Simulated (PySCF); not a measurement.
NMR shielding calculation of C5H2F4O

System: C5H2F4O.
Method: GIAO PBE0/pcSseg-1 NMR shielding, non-relativistic, gas phase (PySCF 2.14.0).

The geometry comes from this level: GFN2-xTB. It belongs to a series of runs on one base structure; here: PBE0/pcSseg-1; aux def2-universal-jkfit. Figures and captions count atoms from 1; the log counts them from 0 in places.

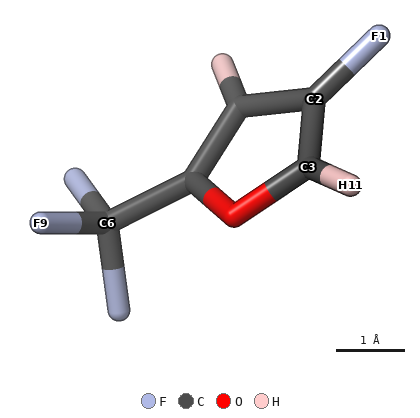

*The structure as given in the input (stick view, seen at a tilt; atoms are numbered from 1 in the order of the input).*

Bond lengths as drawn: C–C 1.37 to 1.49 Å, C–F 1.33 to 1.34 Å, C–H 1.07 Å and C–O 1.34 Å.

## Summary

```tsv
quantity	value
outcome	converged
total energy	−665.566820 hartree
HOMO	−7.56 eV
LUMO	−0.94 eV
dipole moment	1.61 D
isotropic shielding, F	245.0 to 348.9 ppm
isotropic shielding, C	23.2 to 74.2 ppm
isotropic shielding, O	64.8 ppm
isotropic shielding, H	24.1 to 24.7 ppm
hardware	1 CPU thread, shared host
wall time	22 s
peak memory	0.76 GiB
```

## Remarks

Settings chosen away from the usual ones: PBE0/pcSseg-1; aux def2-universal-jkfit.

## The input
```
{"job": {"kind": "nmr", "xc": "PBE0", "basis": "pcSseg-1", "pop": true, "scf": {"aux": "def2-universal-jkfit"}}, "charge": 0, "multiplicity": 1}
F      2.978529     0.774341    -0.261424
C      1.773630     0.239244    -0.102016
C      1.496915    -1.057845     0.222520
O      0.171312    -1.223580     0.293927
C     -0.400068    -0.038413     0.016795
C     -1.891561     0.057388     0.027635
F     -2.290874     1.299245    -0.268059
F     -2.466635    -0.762305    -0.863694
F     -2.418715    -0.249774     1.221337
C      0.541218     0.918128    -0.239615
H      2.125770    -1.903345     0.414487
H      0.381677     1.946229    -0.487921
```

The first line tells a small driver script what to run in PySCF; the rest is the geometry in Å.

Launch command:
```bash
OMP_NUM_THREADS=1 python <driver script> task.json out
```

## Output
```
final grid: 124408 points
cycle   1  E = -665.3960275100  dE =  2.151e+00  |g| = 1.009e+00  |ddm| = 3.429e+00
cycle   2  E = -665.2020389072  dE =  1.940e-01  |g| = 1.531e+00  |ddm| = 1.371e+00
cycle   3  E = -665.5645773284  dE = -3.625e-01  |g| = 1.001e-01  |ddm| = 8.688e-01
cycle   4  E = -665.5656138716  dE = -1.037e-03  |g| = 7.202e-02  |ddm| = 1.284e-01
cycle   5  E = -665.5667830338  dE = -1.169e-03  |g| = 1.338e-02  |ddm| = 6.346e-02
cycle   6  E = -665.5668126082  dE = -2.957e-05  |g| = 5.784e-03  |ddm| = 1.440e-02
cycle   7  E = -665.5668194839  dE = -6.876e-06  |g| = 1.597e-03  |ddm| = 5.463e-03
cycle   8  E = -665.5668200311  dE = -5.473e-07  |g| = 3.598e-04  |ddm| = 1.491e-03
cycle   9  E = -665.5668200551  dE = -2.397e-08  |g| = 1.621e-04  |ddm| = 3.450e-04
cycle  10  E = -665.5668200594  dE = -4.334e-09  |g| = 1.909e-05  |ddm| = 1.281e-04
cycle  11  E = -665.5668200595  dE = -3.320e-11  |g| = 1.397e-05  |ddm| = 2.182e-05
converged SCF energy = -665.5668200595

GIAO shielding tensors (ppm)
atom      isotropic    diamagn.    paramagn.     s11        s22        s33       span
  0 F      348.896     469.646    -120.751    287.249    312.523    446.915    159.666
  1 C       23.245     255.222    -231.977    -32.342     28.239     73.837    106.179
  2 C       52.020     253.207    -201.187     -9.362     49.512    115.912    125.274
  3 O       64.764     396.672    -331.909    -86.490      2.581    278.200    364.690
  4 C       40.060     259.559    -219.499    -22.880     40.302    102.758    125.638
  5 C       58.970     236.954    -177.984     48.581     61.644     66.685     18.104
  6 F      261.931     472.351    -210.419    188.035    240.917    356.842    168.807
  7 F      245.046     470.918    -225.872    163.075    239.251    332.811    169.736
  8 F      245.012     470.929    -225.916    163.009    239.196    332.832    169.824
  9 C       74.202     254.786    -180.584      3.333     57.481    161.793    158.461
 10 H       24.071      29.246      -5.175     21.214     25.390     25.609      4.395
 11 H       24.659      31.914      -7.255     21.953     24.569     27.455      5.502
```

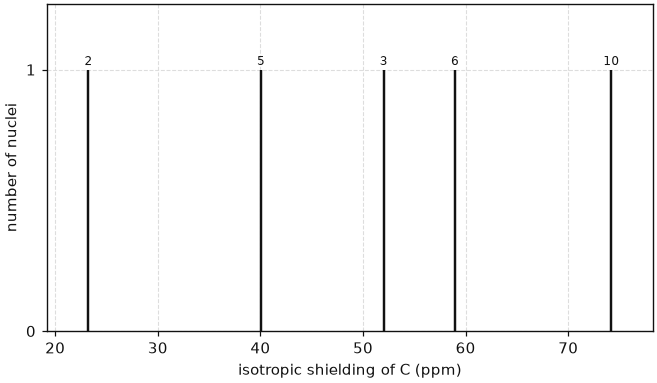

*Isotropic shieldings of the carbon nuclei in this fixed geometry, labelled by atom number; shielding grows to the right, so chemical shift grows to the left.*

The least shielded is C2 (23.2 ppm), the most shielded C10 (74.2 ppm).

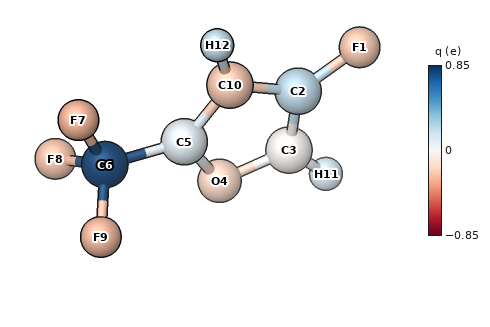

*IAO charges, as the colour of each atom (ball-and-stick view, seen at a tilt; atoms are numbered from 1 in the order of the input).*

By element: F −0.28 to −0.25, C −0.23 to +0.81, O −0.21 and H +0.19 e.

Hardware used: one thread of Arm Neoverse V1. The machine was shared with other jobs.
